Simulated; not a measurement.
## Single-point calculation of Pt

- system: Pt (Pm-3m, 1 atom in the cell)
- method: DFT, LDA, PAW with the program's default frozen-core files, scalar-relativistic, no spin polarisation

Its volume is 0.45 times that of the source entry. It belongs to a series of runs on one base structure; here: volume scaled by 0.45, PAW files, ecut 250.

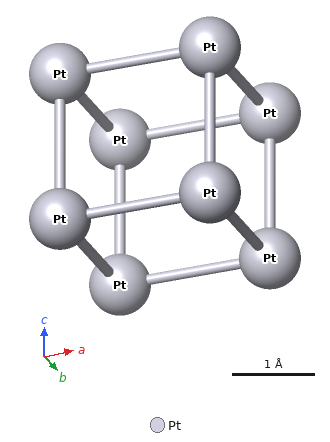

*The structure (ball-and-stick view of the cell of the calculation, seen at an oblique angle). An atom can appear more than once, as a periodic image.*

Near neighbours in the periodic cell (some may lie outside the picture): Pt has 6 Pt at 1.97 Å.

Input file
```yaml
crystal:
  lattice:
    - [1.9695363621, 0.0, 0.0]
    - [0.0, 1.9695363621, 0.0]
    - [0.0, 0.0, 1.9695363621]
  atoms:
    - { symbol: Pt, position: [0.0, 0.0, 0.0] }
kpoints:
  mp_grid: { grid: [17, 17, 17] }
scf:
  occupations: { method: fermi_dirac, width: 0.1 }
hamiltonian:
  xc: lda
  pseudopotentials: { kind: paw }
output:
  forces: true
  stress: true
  eigenvalues: true
  write_density: true
  write_potential: true
  elf: true
  volumetric_format: npy
basis:
  ecutwfc: 250
```

Run as:
```bash
dft run input.yaml --threads 1 --pin off --max-ram 2048MiB --backend cpu --events-out ev --progress --plain --runs-dir out
```

What the program printed
```
Warning: basis.ecutwfc = 250 eV is below the records' recommended 420 eV, and the density's cutoff is lower with it unless basis.ecutrho_ratio is high enough to keep the records' density cutoff: compare with a run at a higher cutoff
Engine: dft, aarch64-unknown-linux-gnu
Pseudopotentials: kind: paw
Pseudopotential: Pt, paw, valence charge 18, recommended cutoff 420 eV (normal), Pt.paw
Functional definition: SPW92
  exchange = slater_x
  correlation = pw_c
Crystal: 1 atoms, lattice volume = 7.640 Å³
Basis set: ecut = 250 eV, 81 PW (Γ)
Bands: 13, of which v1, the nominal top of the filled ones, is band 9 counted from 1 (8 counted from 0)
Symmetry: 48 space group operations
Space group: Pm-3m (ITA 221), of the structure as read, at distance tolerance 2.0e-5 Å
k-points: 165 of 4913
Non-local potential: Pt, projectors of the file, l = 0: 3, l = 1: 2, l = 2: 2, l = 3: 1
PAW form: soft (Blöchl's): semilocal exchange-correlation on the pseudo side does not see the compensation charge
PAW frozen core: Pt, regenerated for the run's functional, and the local potential with it (the file was generated under x = pbe(κ = 0.804, μ = 0.2195149727645171), c = pbe(β = 0.06672455060314922))
PAW one-centre angular grid: Pt, 590 points (default); XC on 64 Gauss nodes
Initial density: superposition of atomic densities (neutral atoms: chi_scale 0, normalization atom), corrected by the library's trained network
Initial wavefunctions: pseudopotential atomic-orbital guess
Functional: x = slater, c = lda
SCF iter   1: F=—  HF=-12224.883757 eV  |F-HF|=—  |Δ(HF+E_count)|=         —  Δρ=9.74e-2  dr2=2.03e-1  ethr=1.77e-3  ⟨swp⟩=5.3  Hψ=12051  notcnv=0
preconditioner: auto → none  [metal: Δε(μ)=0.030 eV  Ē_g=24.834 eV  σ=0.100 eV  W_gap=0.08  n_scr=0 (ndim 8)  ℏωp=42.5 eV  f_vac=0.000  D(μ)=0.36/eV (n_scr^D=0)]
SCF iter   2: F=—  HF=-12224.807127 eV  |F-HF|=—  |Δ(HF+E_count)|=   7.66e-2  Δρ=4.35e-2  dr2=3.93e-2  ethr=1.13e-3  ⟨swp⟩=2.0  Hψ=3819  notcnv=0  defer=3
SCF iter   3: F=—  HF=-12224.790891 eV  |F-HF|=—  |Δ(HF+E_count)|=   1.62e-2  Δρ=1.68e-3  dr2=4.78e-5  ethr=2.18e-4  ⟨swp⟩=2.9  Hψ=3838  notcnv=0  defer=11
SCF iter   4: F=—  HF=-12224.790899 eV  |F-HF|=—  |Δ(HF+E_count)|=   8.21e-6  Δρ=2.31e-4  dr2=7.67e-7  ethr=2.66e-7  ⟨swp⟩=2.1  Hψ=2858  notcnv=0  defer=11
iter 5 did not close the SCF: its close was put off for the readings that it lacked (scf_convergence_deferred on its scf_iter line)
SCF iter   5: F=-12224.790900 eV  HF=-12224.790900 eV  |F-HF|=7.83e-9  |Δ(HF+E_count)|=   5.20e-7  Δρ=1.64e-5  dr2=9.95e-9  ethr=4.26e-9  ⟨swp⟩=2.3  Hψ=3112  notcnv=0  defer=11
SCF iter   6: F=-12224.790900 eV  HF=-12224.790900 eV  |F-HF|=3.27e-11  |Δ(HF+E_count)|=   4.89e-9  Δρ=1.86e-6  dr2=8.30e-11  ethr=5.53e-11  ⟨swp⟩=7.5  Hψ=13914  notcnv=0
SCF 1 converged in 6 iterations: F = -12224.790900 eV  dr2 = 8.30e-11
  greatest PAW one-centre occupation: 1.017 electrons in one spin orbital (limit 2), on the Pt atom at site 0 (counted from 0), in its partial waves of l = 1
```

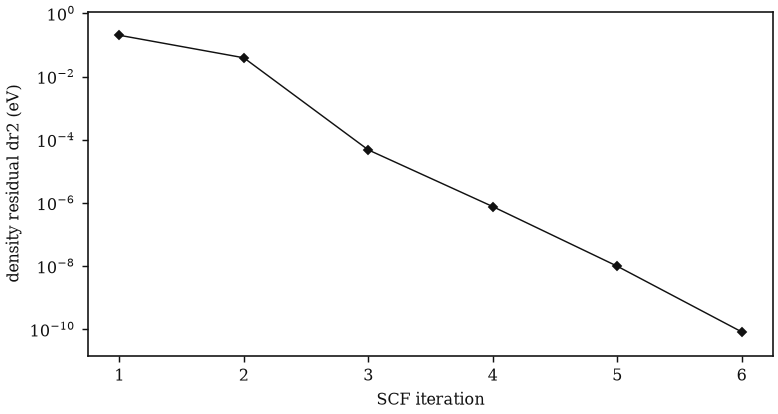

*Convergence of the self-consistent field: density residual dr2 against the SCF iteration.*

The residual falls at every step.

```
SCF converged after 6 iterations
Free energy (F): -12224.790900 eV
Harris-Foulkes:  -12224.790900 eV  (|F-HF|=3.27e-11)
Internal energy: -12224.777767 eV  (E = F + TS)
E sigma→0 (E₀):  -12224.784333 eV
Entropy (-TS):   -0.013133 eV (-13.133 meV/atom)
Fermi energy:    53.279901 eV
--- Per-component energies (eV) ---
  E_band       = 298.321734
  E_kinetic    = 718.805119
  E_local      = -666.968739  (includes V_loc(G=0)·N_el)
  E_nonlocal   = 219.453457
  E_hartree    = 334.217860
  E_xc         = -279.827227
  E_vxc        = -327.941172  (∫ρ·V_xc dr)
  E_paw        = -9190.394616  (= ΣΔE_a)
  E_vpaw       = -313.464311  (= ΣTr[D̂ρ^β])
  E_aug_tail   = 0.001787  (compensation charges beyond the density's cutoff)
  E_ewald      = -3360.529277
  E_core_change = 0.463869  (= ΣΔE_core)
  E_smearing   = -0.013133  (= −TS)
  E_closure    = 0.000000  (closes the sum)
  Σ components = -12224.790900   (vs F -12224.790900, Δ=0.00e0)
--- Forces (eV/Å), atoms counted from 1 ---
  atom   1  Pt     0.00000000    -0.00000000    -0.00000000
  max |Σ_I F_I| component: 6.16e-33 eV/Å
--- Stress (GPa, compression-positive) ---
     1347.666368       0.000000       0.000000
        0.000000    1347.666368       0.000000
        0.000000       0.000000    1347.666368
  P = ⅓ Tr σ = 1347.6664 GPa (13476.664 kbar)
--- Band table (eV; the first three rows and the last of 165) ---
  k-point 0: bands = ["-51.7077", "-2.8903", "-2.8903", "-2.8903", "33.9605", "34.3091", "34.3091", "54.4880", "54.4880", "54.4880", "72.2595", "72.2595", "72.2595"]
  k-point 1: bands = ["-51.6813", "-3.1485", "-2.8692", "-2.8692", "34.1424", "34.3683", "34.7631", "54.0049", "54.0049", "54.5222", "71.1904", "72.7813", "72.7813"]
  k-point 2: bands = ["-51.6015", "-3.8220", "-2.7940", "-2.7940", "34.4755", "34.5407", "36.3424", "52.8221", "52.8221", "54.6371", "68.8871", "74.2329", "74.2329"]
  k-point 164: bands = ["-49.3791", "-7.1192", "-7.1164", "-7.1164", "35.4205", "35.5108", "35.5108", "54.8713", "62.0817", "62.0817", "75.0941", "76.4069", "76.4069"]
```

File rho_z.tsv
```
# z_ang	rho[e/angstrom^3]
# format = dft-planar-average/11
# lattice	1.969536362	0.000000000	0.000000000
# lattice	0.000000000	1.969536362	0.000000000
# lattice	0.000000000	0.000000000	1.969536362
# sites	1
# site	78	0.000000000	0.000000000	0.000000000
0.000000	4.081019e0
0.164128	3.841909e0
0.328256	3.167953e0
0.492384	2.263956e0
0.656512	1.451747e0
0.820640	9.622191e-1
0.984768	8.157487e-1
1.148896	9.622191e-1
1.313024	1.451747e0
1.477152	2.263956e0
1.641280	3.167953e0
1.805408	3.841909e0
```

File v_z.tsv
```
# z_ang	v_es[eV]	v_tot[eV]
# format = dft-planar-average/11
# xc	lda
# density_cutoff_ev	1000
# datasets	Pt=:simpson_from_first_knot:soft:shift=-1952590
# lattice	1.969536362	0.000000000	0.000000000
# lattice	0.000000000	1.969536362	0.000000000
# lattice	0.000000000	0.000000000	1.969536362
# sites	1
# site	78	0.000000000	0.000000000	0.000000000
0.000000	5.609678e0	-1.658064e1
0.164128	7.562602e0	-1.423784e1
0.328256	1.300413e1	-7.621415e0
0.492384	2.089235e1	2.079138e0
0.656512	2.962579e1	1.280050e1
0.820640	3.676798e1	2.150057e1
0.984768	3.958713e1	2.491700e1
1.148896	3.676798e1	2.150057e1
1.313024	2.962579e1	1.280050e1
1.477152	2.089235e1	2.079138e0
1.641280	1.300413e1	-7.621415e0
1.805408	7.562602e0	-1.423784e1
```

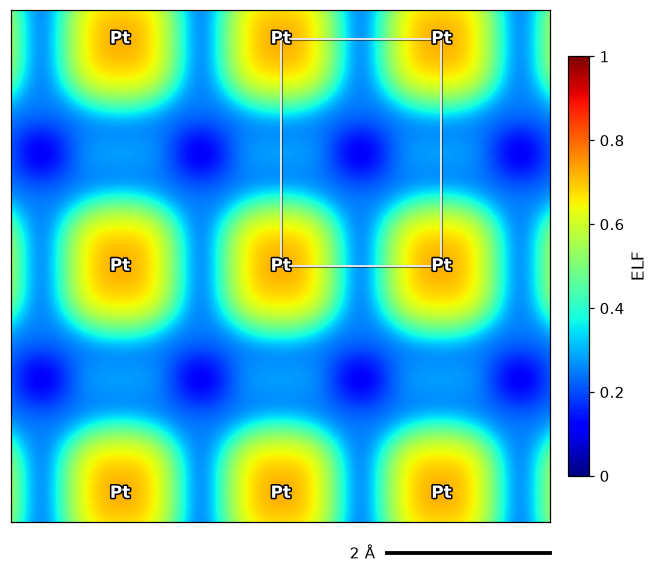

*ELF on the (011) plane of the conventional cell.*

The section cuts through Pt sites. Pt–Pt (1.97 Å): the ELF is about 0.30 at the midpoint; no localised pair between them. The strong features right at Pt lie inside the PAW spheres (semicore, d or f shells) and say nothing about bonding. The fields are those of the smooth PAW valence density.

Results in brief

- outcome: converged
- space group (tolerance 0.01 Å): Pm-3m (221)
- electrons treated: 18
- free energy: −12224.7909 eV
- Fermi energy: 53.280 eV
- pressure: 1347.67 GPa
- largest force (length of the vector): under 0.001 eV/Å
- hardware: 1 thread of Arm Neoverse V1, 112 GiB of memory available, shared host
- wall time: 1.6 s
- peak memory: 0.25 GiB

Notes

Warnings of the run: the cutoff is below the recommended one. Spin–orbit coupling is left out, which matters for Pt.
